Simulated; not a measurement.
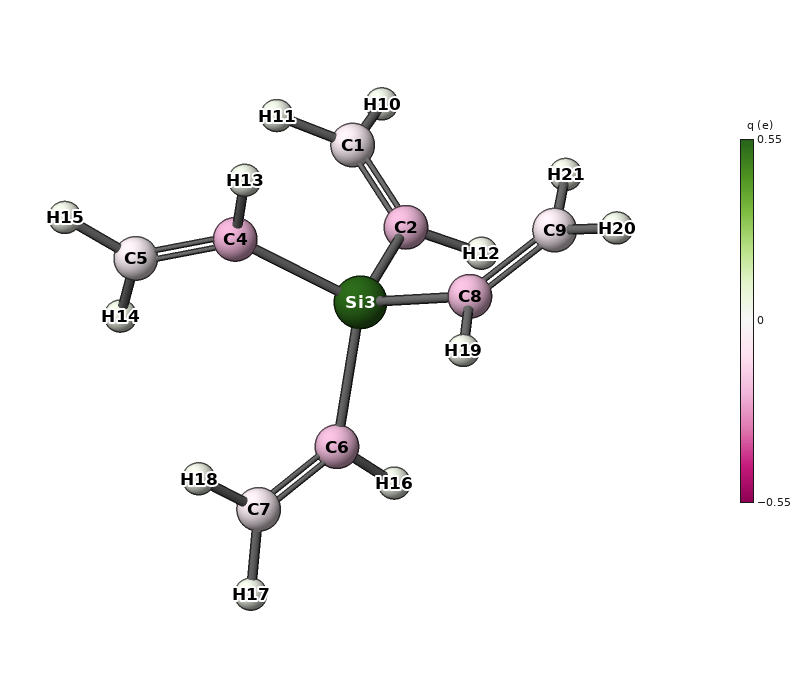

Atoms are coloured by their Mulliken charges. The geometry was computed by an optimisation with PBE-D4/def2-SVP. No frequency run is at hand to confirm it as a minimum. Level of theory: RKS PBE-D4/def2-SVP.

Question: Which atom carries the highest charge (most positive or least negative)?

Answer: Si3 (0.54 e).

Question: And the lowest?

Answer: C4 (−0.22 e).

Give the Mulliken charges atom by atom.

```tsv
atom	value (e)
C1	−0.05
C2	−0.20
Si3	0.54
C4	−0.22
C5	−0.04
C6	−0.20
C7	−0.05
C8	−0.20
C9	−0.05
H10	0.04
H11	0.04
H12	0.04
H13	0.04
H14	0.05
H15	0.04
H16	0.04
H17	0.04
H18	0.04
H19	0.04
H20	0.04
H21	0.04
```

Mulliken values depend strongly on the basis set and can even reverse the polarity of a bond.

Timing: the run behind this (21 atoms in its input) took 78 s (wall time) on one NVIDIA H100 GPU, with 2 threads of AMD EPYC 7R13. The host and GPU were shared, so the time is rough. The program was a development build.
